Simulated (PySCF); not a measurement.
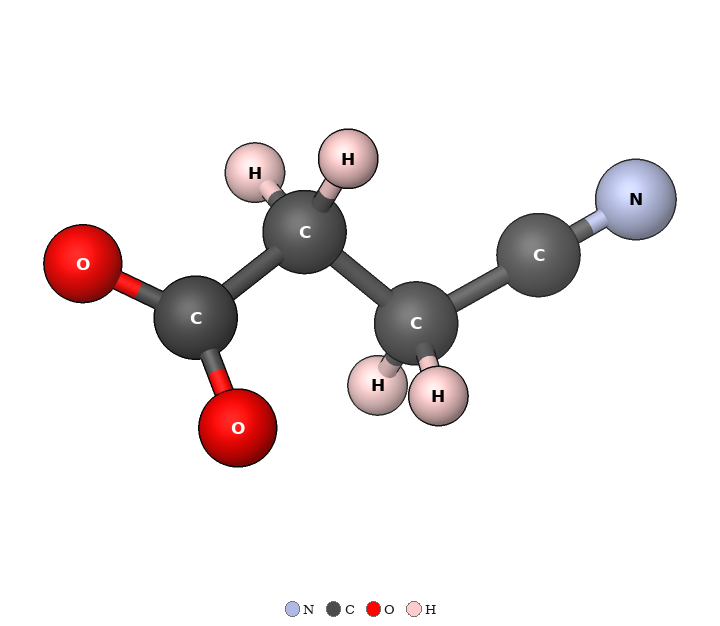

Ball-and-stick drawing of a structure.

Charge −1, singlet. The computed structure is the end point of a PBE0-D3(BJ)/def2-SVP optimisation. No frequency run is at hand to confirm it as a minimum.

Give the formula.

Answer. C4H4NO2(-), 11 atoms: 4 carbon, 4 hydrogen, 1 nitrogen and 2 oxygen.

Write the SMILES.

Answer. N#CCCC(=O)[O-]

Name some functional groups or characteristic bonds that it holds.

Answer. Among them: nitrile.

The parts below concern this one geometry. Atoms keep their numbers from picture to picture.

Symmetry

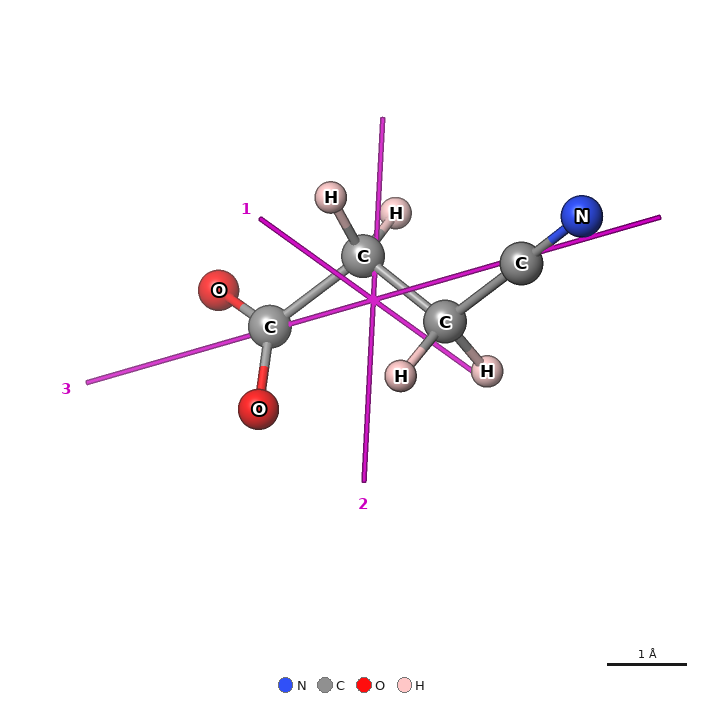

The three principal axes of inertia are drawn and numbered. Depth is shown by fading: the farther an atom, the more it takes the colour of the background. No frequency run is at hand to confirm it as a minimum. Masses are those of the most abundant isotopes; constants are for the rigid equilibrium geometry.

Which line is the a axis (least moment of inertia), which b and which c?

Answer. a is line 3, b is line 2, c is line 1; the moments are 54.5, 412, 454 u Å².

What kind of rotor is it, and what are its rotational constants in MHz?

Answer. An asymmetric top (C1): A = 9265, B = 1226, C = 1112 MHz. Ray's parameter κ is −0.97, close to the prolate limit.

Levels of theory compared

No frequency run is at hand to confirm it as a minimum. Program: PySCF 2.14.0.

Tabulate HOMO energy (eV) at these levels: PBE0/def2-SVPD; PBE0/def2-SVPD in acetonitrile (IEF-PCM); PBE0/def2-SVPD in chloroform (IEF-PCM); PBE0/pcSseg-1 in acetonitrile (IEF-PCM); PBE0/pcSseg-1 in chloroform (IEF-PCM).

```
                                   level  HOMO energy (eV)
                          PBE0/def2-SVPD             −2.14
PBE0/def2-SVPD in acetonitrile (IEF-PCM)             −6.71
  PBE0/def2-SVPD in chloroform (IEF-PCM)             −5.82
 PBE0/pcSseg-1 in acetonitrile (IEF-PCM)             −6.34
   PBE0/pcSseg-1 in chloroform (IEF-PCM)             −5.44
```

NMR shielding

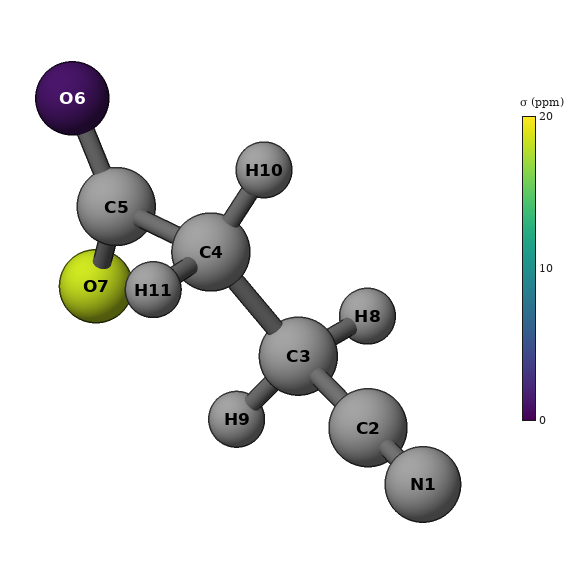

Atoms are coloured by their isotropic NMR shieldings (O only, the others grey). No frequency run is at hand to confirm it as a minimum. Properties computed with GIAO PBE0/pcSseg-1 NMR shielding, non-relativistic, IEF-PCM chloroform (PySCF 2.14.0).

List the isotropic NMR shieldings of the O atoms.

```json
{"atom": "O6", "σ (ppm)": "1.1"}
{"atom": "O7", "σ (ppm)": "18.3"}
```

Charges

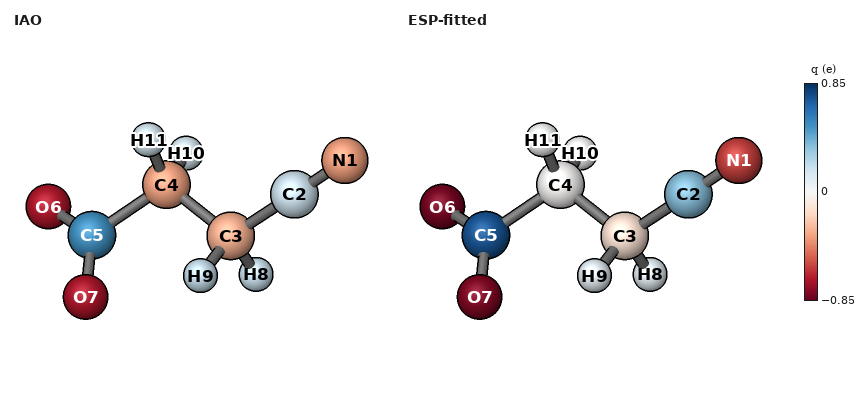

Atomic charges of one calculation by 2 schemes, on one colour scale. No frequency run is at hand to confirm it as a minimum. Level of theory: PBE0/pcSseg-1 in acetonitrile (IEF-PCM) (PySCF 2.14.0).

On which atom do the schemes disagree most?

Answer. On C4 (from −0.33 to −0.01 e).

List the charges (e), one line for each set of equivalent atoms.

| atom | IAO | ESP-fitted |
| --- | --- | --- |
| N1 | −0.35 | −0.58 |
| C2 | 0.18 | 0.36 |
| C3 | −0.31 | −0.12 |
| C4 | −0.33 | −0.01 |
| C5 | 0.51 | 0.73 |
| O6 | −0.68 | −0.80 |
| O7 | −0.69 | −0.79 |
| H8 | 0.18 | 0.10 |
| H9 | 0.19 | 0.09 |
| H10 | 0.14 | 0.00 |
| H11 | 0.15 | 0.02 |

Wall times with 11 atoms in the input: PBE0/pcSseg-1 NMR shielding (2 runs), 16 to 18 s each; TDDFT PBE0/def2-SVPD (3 runs), 26 to 30 s each; PBE0-D3(BJ)/def2-SVP geometry optimisation, 38 s. They ran on one thread (processor not recorded). Each time covers all that its run computed.
